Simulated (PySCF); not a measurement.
# H₄RhS₄ (-2): ligand-field states, spin distribution

Wanted: ligand-field states, spin distribution for H₄RhS₄ (-2).

Programs: PySCF 2.14.0, with routines of our own; each step states its level. All values are computed. Atoms count from 0.

## 1. The system as given

9 atoms, charge -2, states of the metal's open shell are computed; geometry from: model start, shaken.

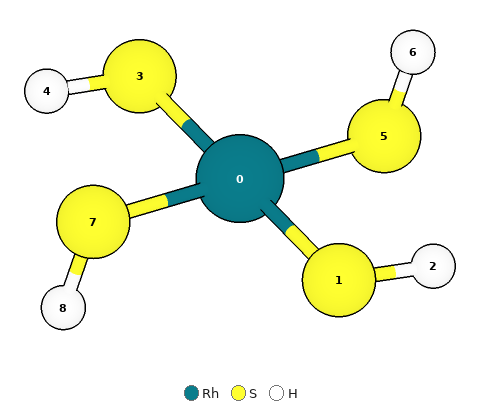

The starting geometry (rhodium blue, sulfur yellow, hydrogen white); sticks join atoms by distance alone.

## 2. Relaxing the molecule at PBE0-D3(BJ)/def2-TZVP

Job settings and geometry (Å):

```
{"job": {"xc": "PBE0", "basis": "def2-TZVP", "d3": "d3bj", "grid": 1, "maxiter": 45, "solvent": "water", "kind": "geom"}, "charge": -2, "metal": "Rh", "open_shell": "d7"}
Rh     0.000020     0.004480    -0.004110
S      2.346640    -0.006820    -0.014870
H      2.610900     1.340100    -0.007380
S     -2.369310     0.007350     0.005350
H     -2.608420    -1.333960    -0.000440
S      0.010430     2.339840    -0.006860
H     -0.028520     2.590660     1.292370
S     -0.003530    -2.379010     0.004070
H      0.002350    -2.612800    -1.357750
```

Launch:

```sh
$ OMP_NUM_THREADS=1 python lf_run.py task.json out
```

One launch serves the whole session: the jobs run in the order shown.

Log:

```text
step   0  E = -1705.61236425  max force = 0.016052
step   1  E = -1705.61480930  max force = 0.010727
step   2  E = -1705.61832572  max force = 0.007644
step   3  E = -1705.62315208  max force = 0.013696
step   4  E = -1705.63212819  max force = 0.018718
step   5  E = -1705.63701464  max force = 0.026074
step   6  E = -1705.63882382  max force = 0.014062
step   7  E = -1705.64432400  max force = 0.008788
step   8  E = -1705.64724779  max force = 0.007653
step   9  E = -1705.64777311  max force = 0.003144
step  10  E = -1705.64785425  max force = 0.000798
step  11  E = -1705.64787142  max force = 0.000383
step  12  E = -1705.64787430  max force = 0.000568
step  13  E = -1705.64787495  max force = 0.000431
optimisation converged
```

Run time: 18 min. Hardware: 1 thread of Arm Neoverse V1, shared host; peak memory 1.4 GiB.

The steps of the relaxation:

| step | energy from step 0 (eV) | largest force component (eV/Å) |
| --- | --- | --- |
| 0 | 0.0000 | 0.8254 |
| 1 | -0.0665 | 0.5516 |
| 2 | -0.1622 | 0.3931 |
| 3 | -0.2936 | 0.7043 |
| 4 | -0.5378 | 0.9625 |
| 5 | -0.6708 | 1.3408 |
| 6 | -0.7200 | 0.7231 |
| 7 | -0.8697 | 0.4519 |
| 8 | -0.9492 | 0.3935 |
| 9 | -0.9635 | 0.1617 |
| 10 | -0.9657 | 0.0410 |
| 11 | -0.9662 | 0.0197 |
| 12 | -0.9663 | 0.0292 |
| 13 | -0.9663 | 0.0222 |

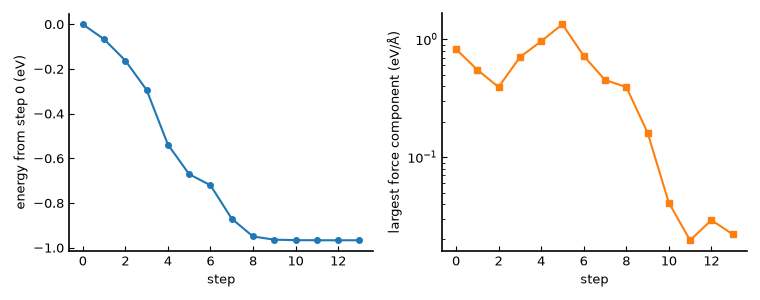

Energy and force, step by step.

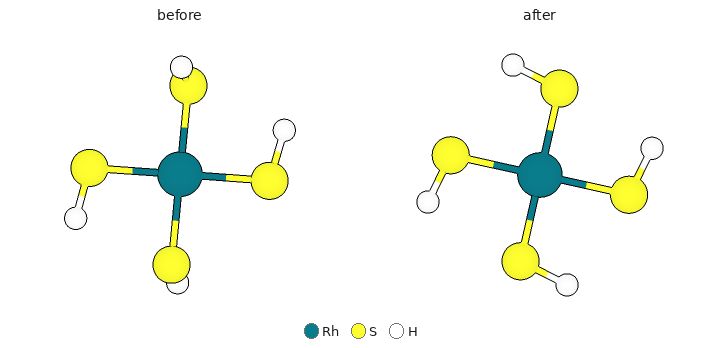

The geometry before (left) and after (right).

Close pairs (by a distance rule), those that changed most:

| bond | before (Å) | after (Å) | change (Å) |
| --- | --- | --- | --- |
| Rh0–S7 | 2.384 | 2.299 | -0.085 |
| Rh0–S5 | 2.335 | 2.299 | -0.037 |
| S7–H8 | 1.382 | 1.349 | -0.033 |
| S1–H2 | 1.373 | 1.347 | -0.026 |
| S5–H6 | 1.324 | 1.348 | +0.024 |
| S3–H4 | 1.362 | 1.347 | -0.016 |
| Rh0–S1 | 2.347 | 2.361 | +0.014 |
| Rh0–S3 | 2.369 | 2.364 | -0.005 |

The end geometry:

```xyz
9
charge -2, multiplicity 2
Rh   -0.0043   -0.0048   -0.0111
S     2.3105   -0.3056   -0.3626
H     2.8331    0.9119   -0.1213
S    -2.3217    0.2927    0.3505
H    -2.8354   -0.9324    0.1307
S     0.3710    2.2022    0.5098
H    -0.8524    2.6869    0.8031
S    -0.3830   -2.2061   -0.5554
H     0.8427   -2.6950   -0.8333
```

| at the end point | value |
| --- | --- |
| rotational constants (GHz, main isotopes) | 1.423, 1.348, 0.692 |
| ⟨S²⟩ | 0.757 |

## 3. Ligand-field states: state-averaged CASSCF in water

Job settings and geometry (Å):

```
{"job": {"kind": "lf", "basis": {"metal": "x2c-TZVPall", "ligand": "x2c-SVPall"}, "nevpt": true, "solvent": "water"}, "charge": -2, "metal": "Rh", "open_shell": "d7"}
Rh     0.000000     0.000000     0.000000
S      2.362372     0.005198    -0.000000
H      2.678148     1.313971    -0.000000
S     -2.362372    -0.005198     0.000000
H     -2.678148    -1.313971     0.000000
S      0.005058     2.298706    -0.000000
H     -1.301045     2.633664     0.000000
S     -0.005058    -2.298706     0.000000
H      1.301045    -2.633664    -0.000000
```

Level: state-averaged CASSCF of the metal d shell, SC-NEVPT2 on the averaged canonical orbitals, state-interaction spin-orbit coupling.

Log:

```text
basis functions 155, electrons 115, active (7e, 5o)
stage 1: DIIS on the effective Fock matrix, level shift 0.30
cycle   1  E = -6371.1239688487  dE = -6.371e+03  max|g| = 2.954e+00
cycle   2  E = -6375.1125238940  dE = -3.989e+00  max|g| = 1.598e+00
cycle   3  E = -6376.8301558564  dE = -1.718e+00  max|g| = 1.445e+00
cycle   4  E = -6377.5808252107  dE = -7.507e-01  max|g| = 2.590e-01
cycle   5  E = -6377.6380311804  dE = -5.721e-02  max|g| = 5.286e-02
cycle   6  E = -6377.6432286907  dE = -5.198e-03  max|g| = 3.309e-02
cycle   7  E = -6377.6445146574  dE = -1.286e-03  max|g| = 1.385e-02
cycle   8  E = -6377.6450804663  dE = -5.658e-04  max|g| = 6.397e-03
cycle   9  E = -6377.6452329316  dE = -1.525e-04  max|g| = 3.453e-03
cycle  10  E = -6377.6452780040  dE = -4.507e-05  max|g| = 2.094e-03
cycle  11  E = -6377.6452932462  dE = -1.524e-05  max|g| = 1.533e-03
...
cycle  35  E = -6377.6453050095  dE = -7.703e-10  max|g| = 1.224e-04
cycle  36  E = -6377.6453050088  dE =  6.830e-10  max|g| = 1.266e-04
cycle  37  E = -6377.6453050067  dE =  2.081e-09  max|g| = 1.311e-04
cycle  38  E = -6377.6453050033  dE =  3.373e-09  max|g| = 1.374e-04
cycle  39  E = -6377.6453049994  dE =  3.925e-09  max|g| = 1.414e-04
cycle  40  E = -6377.6453049972  dE =  2.254e-09  max|g| = 1.429e-04
stage 2: quasi-Newton rotations from the point of smallest gradient
cycle  42  E = -6377.6453050359  dE = -3.759e-08  max|g| = 2.391e-05
cycle  43  E = -6377.6453050380  dE = -2.043e-09  max|g| = 1.450e-05
cycle  44  E = -6377.6453050382  dE = -1.673e-10  max|g| = 1.079e-05
cycle  45  E = -6377.6453050383  dE = -9.277e-11  max|g| = 1.212e-06
converged average energy = -6377.6453050383

 mult deg   label        CASSCF/cm-1   NEVPT2/cm-1
   2   1   2Bg                 0.0           0.0
   2   1   2Bg               205.1        1006.2
   2   1   2Ag              -969.8        3189.1
   2   1   2Ag             11178.1       14888.8
   4   1   4Ag              8593.3       17565.3
   4   1   4Bg             11260.6       23196.2
   4   1   4Bg             11515.0       23758.1
   2   1   2Ag             22820.6       28397.7
   2   1   2Ag             21512.3       29666.5
   2   1   2Ag             22719.4       29941.0
   4   1   4Bg             19445.5       30300.9
   4   1   4Bg             19557.1       30480.2
   4   1   4Ag             15834.8       30965.2
   2   1   2Bg             23021.8       33012.0
   2   1   2Bg             23236.4       33363.9
   2   1   2Bg             25302.8       35277.0
   2   1   2Bg             25866.3       36399.8
   2   1   2Ag             26408.6       36417.9
   2   1   2Ag             26077.3       38876.2
   2   1   2Bg             30033.8       39180.9
   2   1   2Bg             29878.2       39195.3
   2   1   2Bg             31699.4       40301.9
   2   1   2Bg             32068.9       41269.9
   2   1   2Ag             31899.7       42615.5
   2   1   2Ag             30873.4       42914.5
   4   1   4Ag             37188.5       53424.2
   2   1   2Ag             47066.4       59094.9
   4   1   4Ag             45223.4       59296.6
   4   1   4Bg             42927.1       60447.0
   4   1   4Bg             43422.5       61319.5
   2   1   2Bg             51812.8       63202.5
   2   1   2Bg             52267.3       64186.4
   2   1   2Ag             50921.0       65286.3
   2   1   2Ag             51703.5       65931.7
   2   1   2Ag             55033.0       66946.1
   2   1   2Ag             54645.4       68996.4
   2   1   2Bg             54559.9       71414.3
   2   1   2Ag             59631.8       71603.3
   2   1   2Bg             55664.6       71808.4
   2   1   2Bg             56116.9       72280.5
   2   1   2Bg             55043.7       72295.8
   2   1   2Ag             63672.9       73132.9
   2   1   2Ag             58471.9       75101.3
   2   1   2Ag             57551.5       75911.4
   2   1   2Bg             63199.9       77735.6
   2   1   2Bg             63314.7       78119.2
   2   1   2Ag             72518.2       83189.8
   2   1   2Ag             76944.0       86061.3
   2   1   2Bg             77223.8       88219.4
   2   1   2Bg             77620.9       88886.4

spin-orbit levels / cm-1
      0.00  x2  2Bg 0.87 2Bg 0.10
   1068.42  x2  2Bg 0.77 2Ag 0.18 2Bg 0.05
   4285.58  x2  2Ag 0.79 2Bg 0.13 2Bg 0.08
  15313.62  x2  2Ag 0.99
  17686.21  x2  4Ag 0.95
  17829.21  x2  4Ag 0.97
  23188.03  x2  4Bg 0.69 4Bg 0.24
  23649.23  x2  4Bg 0.91 4Bg 0.04
  24206.06  x2  4Bg 0.89 4Bg 0.07
  24344.20  x2  4Bg 0.72 4Bg 0.22 4Ag 0.04
  28602.15  x2  2Ag 0.91
  29123.33  x2  2Ag 0.61 4Bg 0.19 4Bg 0.14
  30380.58  x2  2Ag 0.78 4Bg 0.08 2Bg 0.04
  30436.50  x2  4Bg 0.48 4Ag 0.25 4Bg 0.15
  30605.27  x2  4Bg 0.46 4Bg 0.32 4Ag 0.19
  30799.91  x2  4Bg 0.53 4Bg 0.39 4Ag 0.05
  31502.85  x2  4Ag 0.70 4Bg 0.12 4Bg 0.10
  31829.80  x2  4Bg 0.32 2Ag 0.26 4Bg 0.21
  32134.77  x2  4Ag 0.48 4Bg 0.22 4Bg 0.17
  33556.37  x2  2Bg 0.88 2Ag 0.04
  33852.67  x2  2Bg 0.89 2Ag 0.03
  35908.03  x2  2Bg 0.94
  36932.66  x2  2Ag 0.61 2Bg 0.36
  37067.07  x2  2Bg 0.59 2Ag 0.37
  39133.79  x2  2Ag 0.59 2Bg 0.25 2Bg 0.12
  39438.96  x2  2Bg 0.56 2Bg 0.39
  40407.52  x2  2Bg 0.29 2Ag 0.26 2Bg 0.23
  40753.09  x2  2Bg 0.76 2Ag 0.08 2Bg 0.06
  41816.17  x2  2Bg 0.86 2Bg 0.05 2Ag 0.04
  43551.51  x2  2Ag 0.63 2Ag 0.31 2Bg 0.03
```

Wall time 26 s (1 thread of Arm Neoverse V1, shared host); peak memory 0.68 GiB.

Warnings kept with the result: strongly covalent, metal-shell active space is small for this complex.

In short:

| quantity | value |
| --- | --- |
| spin-orbit constant ζ | 1084 cm⁻¹ |

Powder susceptibility:

| T (K) | χT (cm³ K/mol) | μ(eff) |
| --- | --- | --- |
| 2 | 0.597 | 2.18 |
| 5 | 0.598 | 2.19 |
| 10 | 0.600 | 2.19 |
| 20 | 0.605 | 2.20 |
| 30 | 0.610 | 2.21 |
| 50 | 0.619 | 2.23 |
| 75 | 0.631 | 2.25 |
| 100 | 0.642 | 2.27 |
| 150 | 0.666 | 2.31 |
| 200 | 0.689 | 2.35 |
| 250 | 0.712 | 2.39 |
| 300 | 0.734 | 2.42 |

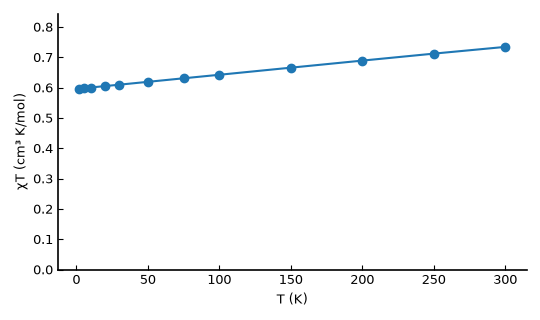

χT against temperature.

Orbitals, density, ELF and potential are computed afterwards from the orbital file.

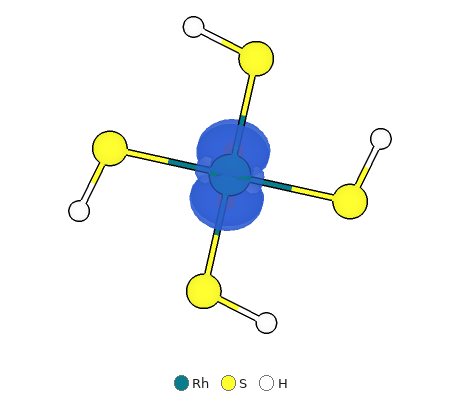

Spin density at ±0.05 e/Å³ (alpha excess blue, beta excess red).

In these pictures sticks join atoms by distance alone, so bonds to metals can be missing or extra.

## 4. Spin distribution: unrestricted DFT, spin states

The job, as its differences from that of step 3:

```diff
@@ -1,2 +1,2 @@
-{"job": {"kind": "lf", "basis": {"metal": "x2c-TZVPall", "ligand": "x2c-SVPall"}, "nevpt": true, "solvent": "water"}, "charge": -2, "metal": "Rh", "open_shell": "d7"}
+{"job": {"kind": "spin", "xc": "BP86"}, "charge": -2, "metal": "Rh", "open_shell": "d7"}
 Rh     0.000000     0.000000     0.000000
```

With the program's defaults for keys left out, this is: unrestricted DFT energies of the spin multiplicities at one geometry, beside CASSCF and NEVPT2 of the metal shell.

Log:

```text
multiplicity 4
final grid: 82696 points
cycle   1  E = -6383.8844789569  dE = -3.865e-02  |g| = 3.626e-01  |ddm| = 9.144e-01
cycle   2  E = -6381.7075244313  dE =  2.177e+00  |g| = 2.288e+00  |ddm| = 6.104e+00
cycle   3  E = -6383.9231142258  dE = -2.216e+00  |g| = 2.111e-01  |ddm| = 6.009e+00
cycle   4  E = -6383.9420200738  dE = -1.891e-02  |g| = 3.015e-02  |ddm| = 1.764e-01
cycle   5  E = -6383.9423845690  dE = -3.645e-04  |g| = 1.451e-02  |ddm| = 5.288e-02
cycle   6  E = -6383.9424802294  dE = -9.566e-05  |g| = 2.815e-03  |ddm| = 1.586e-02
cycle   7  E = -6383.9424839527  dE = -3.723e-06  |g| = 1.740e-03  |ddm| = 6.157e-03
cycle   8  E = -6383.9424851459  dE = -1.193e-06  |g| = 6.671e-04  |ddm| = 1.741e-03
cycle   9  E = -6383.9424853745  dE = -2.286e-07  |g| = 6.033e-05  |ddm| = 8.358e-04
converged SCF energy = -6383.9424853745
multiplicity 2
final grid: 82696 points
cycle   1  E = -6383.9947322967  dE = -8.569e-02  |g| = 2.230e-01  |ddm| = 1.272e+00
cycle   2  E = -6383.8962252313  dE =  9.851e-02  |g| = 5.450e-01  |ddm| = 1.145e+00
cycle   3  E = -6383.9764331115  dE = -8.021e-02  |g| = 3.220e-01  |ddm| = 5.707e-01
cycle   4  E = -6384.0053718955  dE = -2.894e-02  |g| = 1.159e-01  |ddm| = 1.023e+00
cycle   5  E = -6384.0130523570  dE = -7.680e-03  |g| = 8.552e-02  |ddm| = 1.003e+00
cycle   6  E = -6384.0150641001  dE = -2.012e-03  |g| = 6.379e-02  |ddm| = 5.319e-02
cycle   7  E = -6384.0168848881  dE = -1.821e-03  |g| = 3.521e-02  |ddm| = 4.851e-02
cycle   8  E = -6384.0175736559  dE = -6.888e-04  |g| = 1.094e-02  |ddm| = 8.435e-02
cycle   9  E = -6384.0176342371  dE = -6.058e-05  |g| = 3.447e-03  |ddm| = 2.097e-02
cycle  10  E = -6384.0176377096  dE = -3.473e-06  |g| = 3.208e-03  |ddm| = 2.365e-02
cycle  11  E = -6384.0176398268  dE = -2.117e-06  |g| = 2.408e-03  |ddm| = 2.076e-03
cycle  12  E = -6384.0176411438  dE = -1.317e-06  |g| = 1.756e-03  |ddm| = 6.477e-03
cycle  13  E = -6384.0176424116  dE = -1.268e-06  |g| = 6.339e-04  |ddm| = 8.437e-03
cycle  14  E = -6384.0176425733  dE = -1.617e-07  |g| = 2.498e-04  |ddm| = 3.413e-03
converged SCF energy = -6384.0176425733
```

It took 23 s on 1 thread of Arm Neoverse V1, shared host; peak memory 0.75 GiB.

## 5. Spin distribution: unrestricted DFT, spin states

The job, as its differences from that of step 4:

```diff
@@ -1,2 +1,2 @@
-{"job": {"kind": "spin", "xc": "BP86"}, "charge": -2, "metal": "Rh", "open_shell": "d7"}
+{"job": {"kind": "spin", "xc": "TPSSh"}, "charge": -2, "metal": "Rh", "open_shell": "d7"}
 Rh     0.000000     0.000000     0.000000
```

With the program's defaults for keys left out, this is: unrestricted DFT energies of the spin multiplicities at one geometry, beside CASSCF and NEVPT2 of the metal shell.

Log:

```text
multiplicity 4
final grid: 82696 points
cycle   1  E = -6382.7920823052  dE = -5.464e-02  |g| = 1.213e-01  |ddm| = 6.150e-01
cycle   2  E = -6382.7400135448  dE =  5.207e-02  |g| = 3.868e-01  |ddm| = 5.352e-01
cycle   3  E = -6382.7987728892  dE = -5.876e-02  |g| = 2.633e-02  |ddm| = 3.343e-01
cycle   4  E = -6382.7989263315  dE = -1.534e-04  |g| = 1.844e-02  |ddm| = 4.726e-02
cycle   5  E = -6382.7990897251  dE = -1.634e-04  |g| = 4.362e-03  |ddm| = 2.535e-02
cycle   6  E = -6382.7990992897  dE = -9.565e-06  |g| = 6.087e-04  |ddm| = 7.685e-03
cycle   7  E = -6382.7990994935  dE = -2.037e-07  |g| = 2.762e-04  |ddm| = 1.112e-03
converged SCF energy = -6382.7990994935
multiplicity 2
final grid: 82696 points
cycle   1  E = -6382.8604396116  dE = -6.465e-02  |g| = 2.256e-01  |ddm| = 6.877e-01
cycle   2  E = -6382.7331239230  dE =  1.273e-01  |g| = 6.710e-01  |ddm| = 5.071e-01
cycle   3  E = -6382.8667277243  dE = -1.336e-01  |g| = 1.180e-01  |ddm| = 4.955e-01
cycle   4  E = -6382.8722944484  dE = -5.567e-03  |g| = 1.370e-02  |ddm| = 1.188e-01
cycle   5  E = -6382.8723903997  dE = -9.595e-05  |g| = 3.159e-03  |ddm| = 2.009e-02
cycle   6  E = -6382.8723959454  dE = -5.546e-06  |g| = 5.946e-04  |ddm| = 4.584e-03
cycle   7  E = -6382.8723963988  dE = -4.534e-07  |g| = 3.920e-04  |ddm| = 1.710e-03
converged SCF energy = -6382.8723963988
```

Wall time 35 s (1 thread of Arm Neoverse V1, shared host); peak memory 0.76 GiB.

## 6. Spin distribution: unrestricted DFT, spin states

The job, as its differences from that of step 5:

```diff
@@ -1,2 +1,2 @@
-{"job": {"kind": "spin", "xc": "TPSSh"}, "charge": -2, "metal": "Rh", "open_shell": "d7"}
+{"job": {"kind": "spin", "xc": "B3LYP"}, "charge": -2, "metal": "Rh", "open_shell": "d7"}
 Rh     0.000000     0.000000     0.000000
```

Method: unrestricted DFT energies of the spin multiplicities at one geometry, beside CASSCF and NEVPT2 of the metal shell.

Log:

```text
multiplicity 4
final grid: 82696 points
cycle   1  E = -6382.7656188935  dE = -6.114e-02  |g| = 9.920e-02  |ddm| = 6.130e-01
cycle   2  E = -6382.7574396927  dE =  8.179e-03  |g| = 1.769e-01  |ddm| = 3.720e-01
cycle   3  E = -6382.7689132832  dE = -1.147e-02  |g| = 7.551e-02  |ddm| = 2.157e-01
cycle   4  E = -6382.7704612267  dE = -1.548e-03  |g| = 1.308e-02  |ddm| = 5.205e-02
cycle   5  E = -6382.7705592423  dE = -9.802e-05  |g| = 7.552e-03  |ddm| = 2.690e-02
cycle   6  E = -6382.7705906109  dE = -3.137e-05  |g| = 8.665e-04  |ddm| = 1.582e-02
cycle   7  E = -6382.7705910658  dE = -4.549e-07  |g| = 3.566e-04  |ddm| = 1.443e-03
converged SCF energy = -6382.7705910658
multiplicity 2
final grid: 82696 points
cycle   1  E = -6382.8313221302  dE = -6.694e-02  |g| = 2.299e-01  |ddm| = 6.771e-01
cycle   2  E = -6382.7321086814  dE =  9.921e-02  |g| = 6.076e-01  |ddm| = 4.849e-01
cycle   3  E = -6382.8414536702  dE = -1.093e-01  |g| = 9.737e-02  |ddm| = 4.450e-01
cycle   4  E = -6382.8451945209  dE = -3.741e-03  |g| = 1.120e-02  |ddm| = 1.009e-01
cycle   5  E = -6382.8452667856  dE = -7.226e-05  |g| = 3.981e-03  |ddm| = 1.932e-02
cycle   6  E = -6382.8452755380  dE = -8.752e-06  |g| = 5.020e-04  |ddm| = 5.727e-03
cycle   7  E = -6382.8452762032  dE = -6.652e-07  |g| = 4.235e-04  |ddm| = 2.014e-03
converged SCF energy = -6382.8452762032
```

Wall time 25 s (1 thread of Arm Neoverse V1, shared host); peak memory 0.76 GiB.

## 7. Spin distribution: unrestricted DFT, spin states

The job, as its differences from that of step 6:

```diff
@@ -1,2 +1,2 @@
-{"job": {"kind": "spin", "xc": "B3LYP"}, "charge": -2, "metal": "Rh", "open_shell": "d7"}
+{"job": {"kind": "spin", "xc": "PBE0"}, "charge": -2, "metal": "Rh", "open_shell": "d7"}
 Rh     0.000000     0.000000     0.000000
```

With the program's defaults for keys left out, this is: unrestricted DFT energies of the spin multiplicities at one geometry, beside CASSCF and NEVPT2 of the metal shell.

Log:

```text
multiplicity 4
final grid: 82696 points
cycle   1  E = -6381.6351515335  dE = -4.909e-02  |g| = 9.518e-02  |ddm| = 5.162e-01
cycle   2  E = -6381.6359330273  dE = -7.815e-04  |g| = 7.528e-02  |ddm| = 2.443e-01
cycle   3  E = -6381.6347405861  dE =  1.192e-03  |g| = 1.150e-01  |ddm| = 1.684e-01
cycle   4  E = -6381.6389459313  dE = -4.205e-03  |g| = 1.187e-02  |ddm| = 8.024e-02
cycle   5  E = -6381.6390625203  dE = -1.166e-04  |g| = 5.328e-03  |ddm| = 2.843e-02
cycle   6  E = -6381.6390861632  dE = -2.364e-05  |g| = 5.212e-04  |ddm| = 1.461e-02
cycle   7  E = -6381.6390864404  dE = -2.772e-07  |g| = 4.477e-04  |ddm| = 1.417e-03
converged SCF energy = -6381.6390864404
multiplicity 2
final grid: 82696 points
cycle   1  E = -6381.6987902341  dE = -5.607e-02  |g| = 2.279e-01  |ddm| = 5.904e-01
cycle   2  E = -6381.6293620019  dE =  6.943e-02  |g| = 5.266e-01  |ddm| = 4.206e-01
cycle   3  E = -6381.7079221730  dE = -7.856e-02  |g| = 9.298e-02  |ddm| = 3.891e-01
cycle   4  E = -6381.7113087229  dE = -3.387e-03  |g| = 9.541e-03  |ddm| = 8.848e-02
cycle   5  E = -6381.7113698052  dE = -6.108e-05  |g| = 2.801e-03  |ddm| = 1.694e-02
cycle   6  E = -6381.7113771424  dE = -7.337e-06  |g| = 6.519e-04  |ddm| = 6.269e-03
cycle   7  E = -6381.7113780858  dE = -9.434e-07  |g| = 3.866e-04  |ddm| = 2.226e-03
converged SCF energy = -6381.7113780858
```

Wall time 25 s (1 thread of Arm Neoverse V1, shared host); peak memory 0.76 GiB.

(Continued in part 2 of 2.)
